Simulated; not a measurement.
K$_{8}$Ta$_{8}$O$_{23}$N: single-point calculation (part 1 of 2)

K$_{8}$Ta$_{8}$O$_{23}$N (defect cell, 40 atoms in the cell), computed with DFT, HSE06, PAW, plane waves (unnamed code).

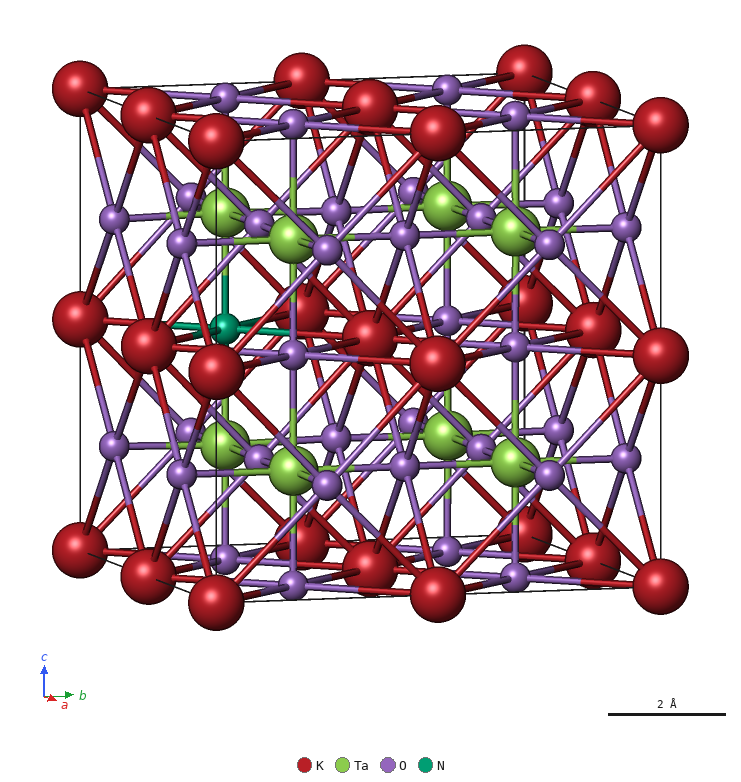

Fig. 1: The input geometry (ball-and-stick view of the cell of the calculation, seen slightly off an axis).

The input:
```yaml
crystal:
  lattice:
    - [7.970878, 0.000000, 0.000000]
    - [0.000000, 7.970878, 0.000000]
    - [0.000000, 0.000000, 7.970878]
  atoms:
    - { symbol: K, position: [0.998046, 0.000544, 0.000070] }
    - { symbol: K, position: [0.996105, 0.001669, 0.500252] }
    - { symbol: K, position: [0.998168, 0.499372, 0.000135] }
    - { symbol: K, position: [0.995275, 0.499278, 0.500204] }
    - { symbol: K, position: [0.500661, 0.000638, 0.000125] }
    - { symbol: K, position: [0.503553, 0.000732, 0.500071] }
    - { symbol: K, position: [0.500702, 0.499481, 0.000228] }
    - { symbol: K, position: [0.502609, 0.498397, 0.499997] }
    - { symbol: Ta, position: [0.249622, 0.249879, 0.248149], spin: 0.333 }
    - { symbol: Ta, position: [0.249181, 0.250095, 0.752016], spin: 0.333 }
    - { symbol: Ta, position: [0.249316, 0.750862, 0.251220] }
    - { symbol: Ta, position: [0.249789, 0.749076, 0.749191] }
    - { symbol: Ta, position: [0.749616, 0.250000, 0.249231] }
    - { symbol: Ta, position: [0.749148, 0.250301, 0.751130] }
    - { symbol: Ta, position: [0.749389, 0.750027, 0.250173] }
    - { symbol: Ta, position: [0.749722, 0.750265, 0.750454] }
    - { symbol: O, position: [0.249332, 0.250044, 0.000083] }
    - { symbol: O, position: [0.249232, 0.749890, 0.000002] }
    - { symbol: O, position: [0.249272, 0.749993, 0.500061] }
    - { symbol: O, position: [0.749279, 0.249908, 0.000044] }
    - { symbol: O, position: [0.749369, 0.249882, 0.500060] }
    - { symbol: O, position: [0.749252, 0.749856, 0.000014] }
    - { symbol: O, position: [0.749221, 0.749901, 0.499984] }
    - { symbol: O, position: [0.997683, 0.250026, 0.245532] }
    - { symbol: O, position: [0.997655, 0.250521, 0.755270] }
    - { symbol: O, position: [0.999812, 0.750008, 0.249974] }
    - { symbol: O, position: [0.999944, 0.749957, 0.749929] }
    - { symbol: O, position: [0.500916, 0.249302, 0.244959] }
    - { symbol: O, position: [0.500938, 0.249816, 0.754501] }
    - { symbol: O, position: [0.498611, 0.749851, 0.249987] }
    - { symbol: O, position: [0.498679, 0.749784, 0.750091] }
    - { symbol: O, position: [0.249665, 0.000164, 0.254049] }
    - { symbol: O, position: [0.249893, 0.000312, 0.745936] }
    - { symbol: O, position: [0.248688, 0.499523, 0.254335] }
    - { symbol: O, position: [0.248931, 0.499755, 0.745972] }
    - { symbol: O, position: [0.749379, 0.999030, 0.249875] }
    - { symbol: O, position: [0.749399, 0.999135, 0.750222] }
    - { symbol: O, position: [0.749166, 0.500687, 0.249876] }
    - { symbol: O, position: [0.749171, 0.500730, 0.750082] }
    - { symbol: N, position: [0.249267, 0.249905, 0.500061], spin: 0.333 }
  symmetry: { detect: false }
kpoints:
  mp_grid: { grid: [1, 1, 1], shift: [0.25, 0.25, 0.25] }
hamiltonian:
  xc: hse06
magnetization:
  spin_polarized: true
scf:
  occupations: { method: fermi_dirac, width: 0.01 }
output:
  forces: true
  eigenvalues: true
  populations: true
  eigenstates: { kpoints: [[0.25, 0.25, 0.25]], e_range: [-6.0, 6.0], localisation: true }
  write_density: true
  write_potential: true
  elf: true
  volumetric_format: npy
```

Run on 8 threads of INTEL XEON PLATINUM @ 2.10GHz, 18 GiB of memory available, shared host.

Run as:
```bash
dft run in.yaml --threads 8 --pin off --max-ram 17100MiB --runs-dir r --events-out ev --progress --plain
```

What the program printed:
```
Pseudopotentials: kind: paw
Functional definition: HSE06
  parameter a = 0.25
  parameter omega = 0.11/bohr
  exchange = pbe_x - a*pbe_x_sr(omega) + a*exact_x_sr(omega)
  correlation = pbe_c
Crystal: 40 atoms, lattice volume = 506.429 Å³
Basis set: ecut = 420 eV, 9843 PW (Γ), exchange–correlation on 108×108×108 points (8 copies of the dense FFT grid, shifted against one another)
Bands: 200, of which v1, the nominal top of the filled ones, is band 160 counted from 1 (159 counted from 0)
Symmetry: 1 space group operations
k-points: 1
Non-local potential: K, projectors of the file, l = 0: 3, l = 1: 2, l = 2: 2
Non-local potential: Ta, projectors of the file, l = 0: 3, l = 1: 2, l = 2: 2, l = 3: 1
Non-local potential: O, projectors of the file, l = 0: 2, l = 1: 2, l = 2: 1
Non-local potential: N, projectors of the file, l = 0: 2, l = 1: 2, l = 2: 1
PAW form: soft (Blöchl's): semilocal exchange-correlation on the pseudo side does not see the compensation charge
PAW frozen core: K, regenerated for the run's functional, and the local potential with it (the file was generated under x = pbe(κ = 0.804, μ = 0.2195149727645171), c = pbe(β = 0.06672455060314922))
PAW frozen core: Ta, regenerated for the run's functional, and the local potential with it (the file was generated under x = pbe(κ = 0.804, μ = 0.2195149727645171), c = pbe(β = 0.06672455060314922))
PAW frozen core: O, regenerated for the run's functional, and the local potential with it (the file was generated under x = pbe(κ = 0.804, μ = 0.2195149727645171), c = pbe(β = 0.06672455060314922))
PAW frozen core: N, regenerated for the run's functional, and the local potential with it (the file was generated under x = pbe(κ = 0.804, μ = 0.2195149727645171), c = pbe(β = 0.06672455060314922))
PAW one-centre angular grid: K, 110 points (default); XC on 64 Gauss nodes
PAW one-centre angular grid: Ta, 590 points (default); XC on 64 Gauss nodes
PAW one-centre angular grid: O, 110 points (default); XC on 96 Gauss nodes
PAW one-centre angular grid: N, 110 points (default); XC on 64 Gauss nodes
Initial density: superposition of atomic densities (chi_scale 0.1, normalization cell, long waves kept (reshape's long-wave potential 0.08 eV rms))
Starting moments: Σ|m| = 0.999 μB on 3 of 40 sites
Initial wavefunctions: pseudopotential atomic-orbital guess
Functional: x = pbe(κ = 0.804, μ = 0.2195149727645171), c = pbe(β = 0.06672455060314922), warm-up for x = pbe(κ = 0.804, μ = 0.2195149727645171) + 0.25 (exact − pbe) at short range (hse, ω = 0.20786987370883472 Å⁻¹), c = pbe(β = 0.06672455060314922); HSE06 as pw.x's `hse` composes it (authors' and Libxc's form: `xc: wpbeh`)
iter 1 solved again at ethr=9.84e-3 eV; its pass at ethr=1.00e-1 eV (dr2=3.14e1 eV) is discarded
SCF iter   1: F=—  HF=-105245.908154 eV  |F-HF|=—  |Δ(HF+E_count)|=         —  Δρ=3.60e-2 (↑3.27e-2 ↓3.60e-2)  dr2=3.21e1  dr2_m=1.25e-1  M=0.025 μB ∫|m|=0.173 μB  β_m=0.30  ethr=9.84e-3  ⟨swp⟩=6.5  Hψ=2025  notcnv=0
preconditioner: auto → Kerker (q_TF=auto, 2.526 Å⁻¹)  [metal: Δε(μ)=0.001 eV  Ē_g=13.808 eV  σ=0.010 eV  W_gap=0.02  n_scr=146 (ndim 8)  ℏωp=25.5 eV  f_vac=0.000  D(μ)=49.97/eV (n_scr^D=618)]
spin=Collinear: Kerker preconditioning applied to the charge; magnetization (m = ρ↑ − ρ↓) channel mixes plain (no charge-response kernel on spin).
SCF iter   2: F=—  HF=-105242.145814 eV  |F-HF|=—  |Δ(HF+E_count)|=    3.76e0  Δρ=2.47e-2 (↑2.28e-2 ↓2.47e-2)  dr2=1.30e1  dr2_m=1.63e-1  M=0.962 μB ∫|m|=0.985 μB  β_m=0.30  ethr=9.84e-3  ⟨swp⟩=5.0  Hψ=813  notcnv=0  defer=2
preconditioner: auto → none  [insulator: Δε(μ)=0.079 eV  Ē_g=13.607 eV  σ=0.010 eV  W_gap=0.96  n_scr=146 (ndim 8)  ℏωp=25.5 eV  f_vac=0.000  D(μ)=3.71/eV (n_scr^D=18)]
SCF iter   3: F=—  HF=-105240.204745 eV  |F-HF|=—  |Δ(HF+E_count)|=    1.94e0  Δρ=2.01e-2 (↑1.66e-2 ↓2.01e-2)  dr2=1.14e1  dr2_m=5.80e-2  M=0.209 μB ∫|m|=0.329 μB  β_m=0.30  ethr=4.08e-3  ⟨swp⟩=8.0  Hψ=1090  notcnv=0  defer=3
SCF iter   4: F=—  HF=-105239.258555 eV  |F-HF|=—  |Δ(HF+E_count)|=   9.46e-1  Δρ=1.57e-2 (↑7.02e-3 ↓1.57e-2)  dr2=1.80e0  dr2_m=2.04e-1  M=0.999 μB ∫|m|=1.052 μB  β_m=0.30  ethr=3.58e-3  ⟨swp⟩=6.0  Hψ=878  notcnv=0
SCF iter   5: F=—  HF=-105239.392633 eV  |F-HF|=—  |Δ(HF+E_count)|=   1.34e-1  Δρ=1.30e-2 (↑6.57e-3 ↓1.30e-2)  dr2=1.42e0  dr2_m=1.80e-1  M=1.000 μB ∫|m|=1.064 μB  β_m=0.30  ethr=5.63e-4  ⟨swp⟩=7.0  Hψ=1055  notcnv=0  defer=4
SCF iter   6: F=—  HF=-105239.281035 eV  |F-HF|=—  |Δ(HF+E_count)|=   1.12e-1  Δρ=9.50e-3 (↑3.96e-3 ↓9.50e-3)  dr2=3.53e-1  dr2_m=1.21e-1  M=1.000 μB ∫|m|=1.073 μB  β_m=0.30  ethr=4.45e-4  ⟨swp⟩=5.0  Hψ=864  notcnv=0  defer=4
SCF iter   7: F=—  HF=-105239.298927 eV  |F-HF|=—  |Δ(HF+E_count)|=   1.79e-2  Δρ=6.21e-3 (↑3.07e-3 ↓6.21e-3)  dr2=8.39e-2  dr2_m=7.28e-2  M=1.000 μB ∫|m|=1.083 μB  β_m=0.30  ethr=1.11e-4  ⟨swp⟩=7.0  Hψ=959  notcnv=0  defer=4
SCF iter   8: F=—  HF=-105239.327108 eV  |F-HF|=—  |Δ(HF+E_count)|=   2.82e-2  Δρ=4.48e-3 (↑2.34e-3 ↓4.48e-3)  dr2=2.97e-2  dr2_m=4.81e-2  M=1.000 μB ∫|m|=1.099 μB  β_m=0.30  ethr=2.63e-5  ⟨swp⟩=5.0  Hψ=921  notcnv=0  defer=6
SCF iter   9: F=—  HF=-105239.346984 eV  |F-HF|=—  |Δ(HF+E_count)|=   1.99e-2  Δρ=2.80e-3 (↑2.37e-3 ↓2.80e-3)  dr2=3.47e-3  dr2_m=3.00e-2  M=1.000 μB ∫|m|=1.113 μB  β_m=0.30  ethr=9.30e-6  ⟨swp⟩=8.0  Hψ=950  notcnv=0  defer=4
Mixer restart at iter 9: flushing history
spin-set hold released at iteration 9 (site moments contracting): the magnetisation degrees of freedom join the quasi-Newton model from the next iteration; the mixer history was flushed
SCF iter  10: F=—  HF=-105239.360451 eV  |F-HF|=—  |Δ(HF+E_count)|=   1.35e-2  Δρ=2.24e-3 (↑1.83e-3 ↓2.24e-3)  dr2=1.88e-3  dr2_m=1.88e-2  M=1.000 μB ∫|m|=1.123 μB  β_m=0.65  ethr=1.09e-6  ⟨swp⟩=6.0  Hψ=993  notcnv=0  defer=5
SCF iter  11: F=—  HF=-105239.385854 eV  |F-HF|=—  |Δ(HF+E_count)|=   2.54e-2  Δρ=1.35e-3 (↑1.35e-3 ↓1.30e-3)  dr2=3.33e-2  dr2_m=2.52e-3  M=1.000 μB ∫|m|=1.154 μB  β_m=0.53  ethr=5.88e-7  ⟨swp⟩=8.0  Hψ=1361  notcnv=0  defer=2
SCF iter  12: F=—  HF=-105239.383299 eV  |F-HF|=—  |Δ(HF+E_count)|=   2.56e-3  Δρ=4.57e-4 (↑2.21e-4 ↓4.57e-4)  dr2=2.89e-3  dr2_m=1.58e-4  M=1.000 μB ∫|m|=1.163 μB  β_m=0.42  ethr=5.88e-7  ⟨swp⟩=7.0  Hψ=1315  notcnv=0  defer=4
iter 13 solved again at ethr=1.94e-8 eV; its pass at ethr=5.88e-7 eV (dr2=6.19e-5 eV) is discarded
SCF iter  13: F=—  HF=-105239.382807 eV  |F-HF|=—  |Δ(HF+E_count)|=   4.92e-4  Δρ=1.75e-4 (↑1.24e-4 ↓1.75e-4)  dr2=6.25e-5  dr2_m=7.94e-5  M=1.000 μB ∫|m|=1.164 μB  β_m=0.53  ethr=1.94e-8  ⟨swp⟩=3.0  Hψ=1639  notcnv=0
SCF iter  14: F=—  HF=-105239.382846 eV  |F-HF|=—  |Δ(HF+E_count)|=   3.95e-5  Δρ=7.52e-5 (↑7.25e-5 ↓7.52e-5)  dr2=2.74e-5  dr2_m=1.89e-5  M=1.000 μB ∫|m|=1.164 μB  β_m=0.57  ethr=1.94e-8  ⟨swp⟩=4.0  Hψ=909  notcnv=0
SCF iter  15: F=—  HF=-105239.382864 eV  |F-HF|=—  |Δ(HF+E_count)|=   1.79e-5  Δρ=5.27e-5 (↑4.22e-5 ↓5.27e-5)  dr2=4.44e-5  dr2_m=2.88e-6  M=1.000 μB ∫|m|=1.164 μB  β_m=0.44  ethr=8.58e-9  ⟨swp⟩=4.0  Hψ=973  notcnv=0
SCF iter  16: F=-105239.382856 eV  HF=-105239.382857 eV  |F-HF|=3.96e-7  |Δ(HF+E_count)|=   7.62e-6  Δρ=1.70e-5 (↑1.70e-5 ↓1.58e-5)  dr2=1.19e-6  dr2_m=7.76e-7  M=1.000 μB ∫|m|=1.164 μB  ethr=8.58e-9  ⟨swp⟩=4.0  Hψ=859  notcnv=0
SCF 1 stopped early in 16 iterations: F = -105239.382856 eV  dr2 = 1.19e-6
  greatest PAW one-centre occupation: 0.998 electrons in one spin orbital (limit 2), on the Ta atom at site 11 (counted from 0), in its partial waves of l = 0
Initial density: handed on by an earlier stage of this run
Starting moments: Σ|m| = 0.999 μB on 3 of 40 sites; this step starts from the density that it was given
Initial wavefunctions: those handed on with the density
Functional: x = pbe(κ = 0.804, μ = 0.2195149727645171) + 0.25 (exact − pbe) at short range (hse, ω = 0.20786987370883472 Å⁻¹), c = pbe(β = 0.06672455060314922); HSE06 as pw.x's `hse` composes it (authors' and Libxc's form: `xc: wpbeh`)
Exchange kernel: α = 0.2500, screened, ω = 0.2079 Å⁻¹, Wigner–Seitz truncation, v(0) = 776.2498 eV·Å³, q-mesh 1×1×1, nearest image of the exchange supercell L = 7.97 Å, pair-density grid 40×40×40, without the augmentation charges, whose exchange is taken in its separable form (sized by the pseudopotential files, 54×54×54 at the most)
Frozen-core exchange: fock
preconditioner: auto → none  [insulator: Δε(μ)=1.813 eV  Ē_g=15.502 eV  σ=0.010 eV  W_gap=1.00  n_scr=146 (ndim 8)  ℏωp=25.5 eV  f_vac=0.014  D(μ)=0.00/eV (n_scr^D=0)]
hybrid outer 1: dexx = +1.862e-1 eV, tail = 5.59e-4 eV
preconditioner: auto → none  [insulator: Δε(μ)=2.011 eV  Ē_g=15.281 eV  σ=0.010 eV  W_gap=1.00  n_scr=146 (ndim 8)  ℏωp=25.5 eV  f_vac=0.015  D(μ)=0.00/eV (n_scr^D=0)]
SCF iter  11: F=—  HF=-105247.041887 eV  |F-HF|=—  |Δ(HF+E_count)|=   6.37e-8  Δρ=3.97e-6 (↑2.58e-6 ↓3.97e-6)  dr2=3.74e-8  dr2_m=4.26e-8  M=1.000 μB ∫|m|=1.208 μB  β_m=0.82  ethr=4.57e-11  ⟨swp⟩=6.5  Hψ=1148  notcnv=0  defer=1
SCF iter  12: F=—  HF=-105247.041887 eV  |F-HF|=—  |Δ(HF+E_count)|=   1.08e-7  Δρ=2.04e-6 (↑1.85e-6 ↓2.04e-6)  dr2=6.67e-8  dr2_m=4.74e-9  M=1.000 μB ∫|m|=1.208 μB  β_m=0.69  ethr=9.99e-12  ⟨swp⟩=6.0  Hψ=1102  notcnv=0  defer=2
SCF iter  13: F=—  HF=-105247.041887 eV  |F-HF|=—  |Δ(HF+E_count)|=   2.71e-8  Δρ=8.20e-7 (↑6.01e-7 ↓8.20e-7)  dr2=6.67e-9  dr2_m=9.02e-10  M=1.000 μB ∫|m|=1.208 μB  β_m=0.64  ethr=9.99e-12  ⟨swp⟩=6.0  Hψ=1065  notcnv=0  defer=2
SCF iter  14: F=—  HF=-105247.041887 eV  |F-HF|=—  |Δ(HF+E_count)|=   3.74e-9  Δρ=3.97e-7 (↑3.31e-7 ↓3.97e-7)  dr2=9.00e-10  dr2_m=4.10e-10  M=1.000 μB ∫|m|=1.208 μB  β_m=0.68  ethr=6.18e-12 (applied; sched 1.95e-12)  ⟨swp⟩=6.5  Hψ=875  notcnv=0  defer=2
SCF iter  15: F=—  HF=-105247.041887 eV  |F-HF|=—  |Δ(HF+E_count)|=   2.91e-9  Δρ=2.36e-7 (↑1.44e-7 ↓2.36e-7)  dr2=5.34e-10  dr2_m=7.84e-11  M=1.000 μB ∫|m|=1.208 μB  β_m=0.60  ethr=5.54e-12 (applied; sched 1.00e-12)  ⟨swp⟩=4.0  Hψ=778  notcnv=0
SCF iter  16: F=-105247.041887 eV  HF=-105247.041887 eV  |F-HF|=0.00e0  |Δ(HF+E_count)|=  1.75e-10  Δρ=1.17e-7 (↑5.45e-8 ↓1.17e-7)  dr2=3.49e-11  dr2_m=2.74e-11  M=1.000 μB ∫|m|=1.208 μB  ethr=5.22e-12 (applied; sched 1.00e-12)  ⟨swp⟩=4.0  Hψ=743  notcnv=0
SCF 3 converged in 16 iterations: F = -105247.041887 eV  dr2 = 3.49e-11
  Residual-converged pass: ⟨swp⟩=3.0  Hψ=837  notcnv=0  max |occ|·‖R‖ = 2.1e-7 eV (tolerance 2.7e-7 eV)  dr2=3.91e-11  dr2_m=2.77e-11  dr2_onsite=2.92e-12  max |Δocc| = 0.0e0
  greatest PAW one-centre occupation: 0.997 electrons in one spin orbital (limit 2), on the Ta atom at site 13 (counted from 0), in its partial waves of l = 0
hybrid outer 2: dexx = +1.686e-3 eV, tail = 2.28e-6 eV, Δε = 6.81e-3 eV (about 6.28e-4 eV left of the loop's levels), ΔF = 5.66e-3 eV/Å (tail 2.01e-3)
```

Timing: a run of the HSE06 single point behind this (40 atoms in its input) took 13 s of wall time on one NVIDIA GB200 GPU, with 8 threads of Arm Neoverse V2. The machine was shared, so the time is rough. The unnamed code was a development build.
